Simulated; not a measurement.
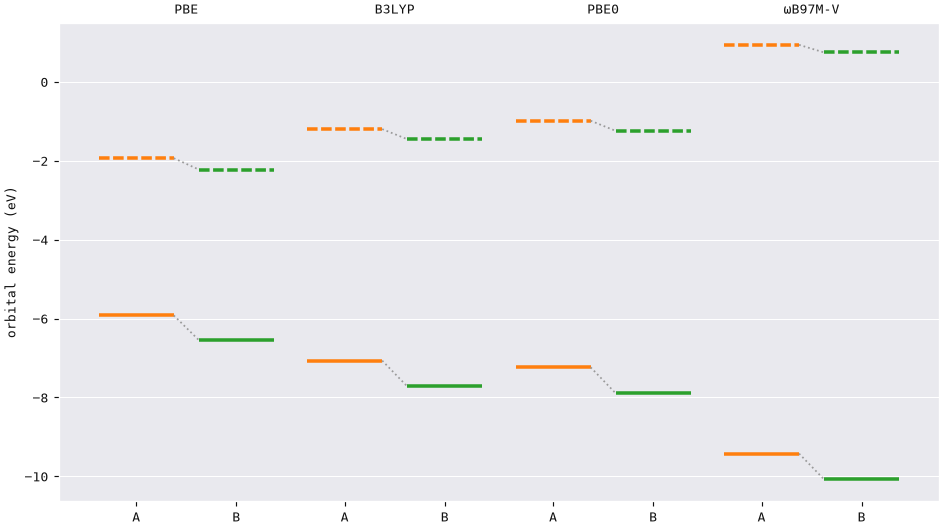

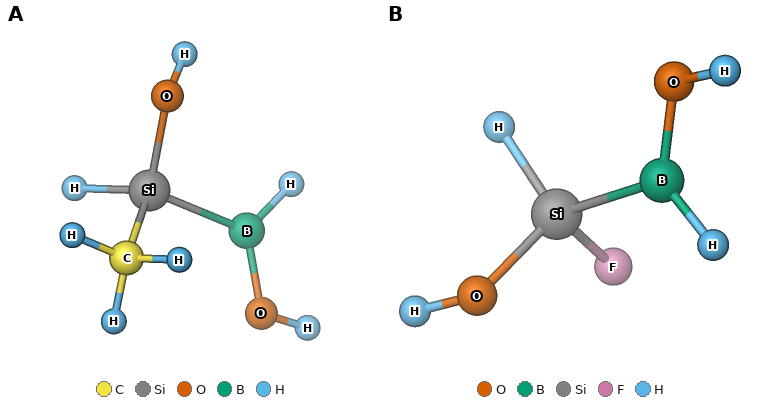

One change: A, CH₇BO₂Si (SMILES C[Si@@H](O)BO), becomes B, BSiH₄O₂F (SMILES OB[Si@H](O)F). CH₃ on Si is replaced by F. HOMO (solid) and LUMO (dashed) computed in def2-TZVPP at PBE0-D4/def2-TZVP geometries, both minima by their frequencies, gas phase. Empty levels above zero depend strongly on the basis.

**What does the change do to HOMO and LUMO?**

PBE: the HOMO falls by 0.62 eV, the LUMO falls by 0.29 eV, and the separation goes from 3.99 to 4.32 eV. B3LYP: the HOMO falls by 0.65 eV, the LUMO falls by 0.26 eV, and the separation goes from 5.87 to 6.27 eV. PBE0: the HOMO falls by 0.66 eV, the LUMO falls by 0.26 eV, and the separation goes from 6.25 to 6.65 eV. ωB97M-V: the HOMO falls by 0.65 eV, the LUMO falls by 0.19 eV, and the separation goes from 10.36 to 10.82 eV.

**Do the functionals agree on the effect?**

They agree on the direction for both levels; the HOMO shift lies between −0.66 and −0.62 eV and the LUMO shift between −0.29 and −0.19 eV, while the separations themselves differ by up to 6.5 eV between functionals.

Known limits of this run: one conformer of each flexible molecule.
